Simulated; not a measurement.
The input:

```
crystal:
  lattice:
    - [6.5132690172, 0.0, 0.0]
    - [-3.2566345086, 5.6406564306, 0.0]
    - [0.0, 0.0, 3.3856126917]
  atoms:
    - { symbol: Na, position: [0.0, 0.0, 0.0] }
    - { symbol: S, position: [0.5, 0.0, 0.5] }
    - { symbol: S, position: [0.5, 0.5, 0.5] }
    - { symbol: S, position: [0.0, 0.5, 0.5] }
    - { symbol: S, position: [0.3333333333, 0.6666666667, 0.0] }
    - { symbol: S, position: [0.6666666667, 0.3333333333, 0.0] }
basis:
  ecutwfc: 420
kpoints:
  mp_grid: { grid: [6, 6, 12] }
  band_path:
    path:
      - [[0.0, 0.0, 0.0], [0.5, 0.0, 0.0], [0.33333333, 0.33333333, 0.0], [0.0, 0.0, 0.0], [0.0, 0.0, 0.5], [0.5, 0.0, 0.5], [0.33333333, 0.33333333, 0.5], [0.0, 0.0, 0.5]]
      - [[0.5, 0.0, 0.5], [0.5, 0.0, 0.0]]
      - [[0.33333333, 0.33333333, 0.5], [0.33333333, 0.33333333, 0.0]]
    npoints: 14
hamiltonian:
  xc: pbe
scf:
  occupations: { method: gaussian, width: 0.1 }
  n_extra_bands: 15
output:
  forces: true
  stress: true
  eigenvalues: true
  populations: true
  dos: { projected: true, de: 0.02, nscf_kmesh: { grid: [8, 8, 15] } }
  bader: true
  write_density: true
  write_potential: true
  elf: true
  volumetric_format: npy
```

Command:
```bash
dft run input.yaml --threads 1 --pin off --max-ram 2560MiB --backend cpu --events-out ev --progress --plain --runs-dir out
```

What will the band structure and density of states look like? The path is Γ–M–K–Γ–A–L–H–A|L–M|H–K.

A metal: 3 bands cross the Fermi level along this path. Bands cross the Fermi level on Γ–M, K–Γ, Γ–A, A–L, H–A, L–M and H–K, and not on M–K and L–H. At K the nearest levels lie 0.71 eV below and 1.08 eV above the Fermi level. The density of states at the Fermi level is about 2.5 per eV and cell (mean within 0.25 eV), or 0.42 per atom.

The structure is an invented one, so it need not be a known or stable phase.

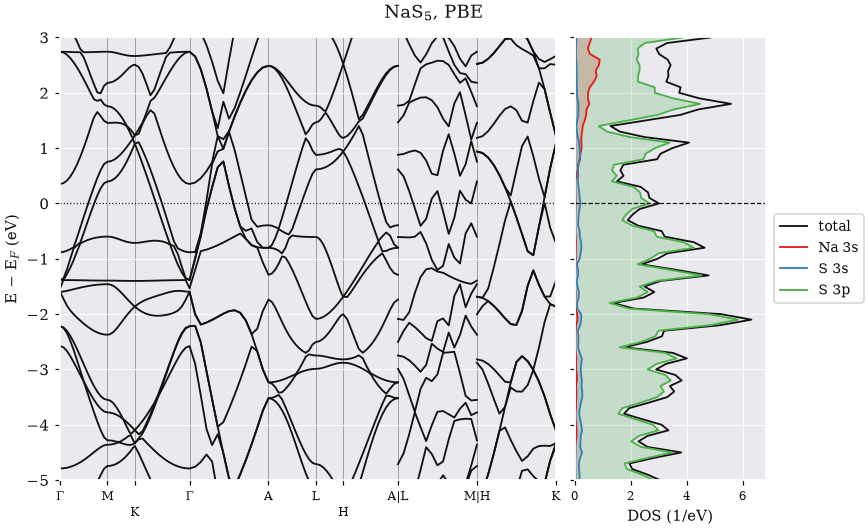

Band structure and density of states. Energies are counted from the Fermi level. The partial curves are projected on Löwdin-orthogonalised atomic shells.

The PBE single point behind this (6 atoms in its input) took 1.8 min on one thread of Arm Neoverse N1, with a peak memory of 0.55 GiB. The host was shared, so the time is rough. The program was a development build.
